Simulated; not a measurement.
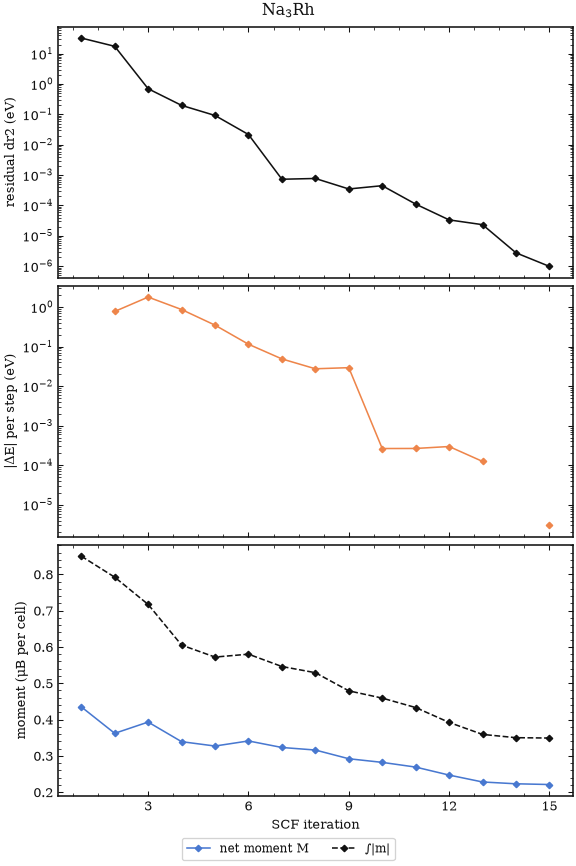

The plot shows the SCF iterations of a calculation: density residual dr2, step-to-step change of the Harris–Foulkes energy, magnetic moments. Energy differences below 3 × 10⁻⁶ eV aren't drawn. dr2 is the charge part; the magnetisation has a residual of its own.

Na₃Rh (4 atoms in the cell), run with an electronic-structure code.

```
crystal:
  lattice:
    - [4.4992979162, 0.0, 0.0]
    - [0.0, 4.4992979162, 0.0]
    - [0.0, 0.0, 4.4305041994]
  atoms:
    - { symbol: Na, position: [0.0, 0.5, 0.5], spin: 0.5 }
    - { symbol: Na, position: [0.5, 0.0, 0.5], spin: -2.0 }
    - { symbol: Na, position: [0.5, 0.5, 0.0], spin: 1.0 }
    - { symbol: Rh, position: [0.0, 0.0, 0.0], spin: 0.5 }
basis:
  ecutwfc: 420
kpoints:
  mp_grid: { grid: [10, 10, 10] }
hamiltonian:
  xc: pbe
  hubbard: { sites: [{ species: Rh, l: d, u_eff: 2.0 }], double_counting: fll }
scf:
  occupations: { method: gaussian, width: 0.1 }
  mixing: { preconditioner: ldos }
output:
  forces: true
  eigenvalues: true
  stress: true
magnetization:
  spin_polarized: true
```

Launched with:
```bash
dft run input.yaml --threads 1 --pin off --max-ram 2560MiB --backend cpu --events-out ev --progress --plain --runs-dir out
```

Q: How did this run end?

A: It did not finish: the time limit cut it off after 15 iterations. The residual is still falling at the last step (down to 10⁻⁶). The program keeps the magnetisation out of the quasi-Newton mixer until iteration 7 and then restarts the mixer with it.

Q: Read the residual at the first and at the last step drawn.

A: It starts near 30 and ends near 10⁻⁶ eV.

Q: What happens to the magnetisation?

A: The net moment goes from 0.43 to 0.22 μB per cell, though in an unconverged run this needn't be final.

Timing: the run behind this (4 atoms in its input) was stopped at its time limit after 84 s of wall time on one thread of Arm Neoverse V1, with a peak memory of 1.1 GiB. The host was shared, so the time is rough. The program was a development build.
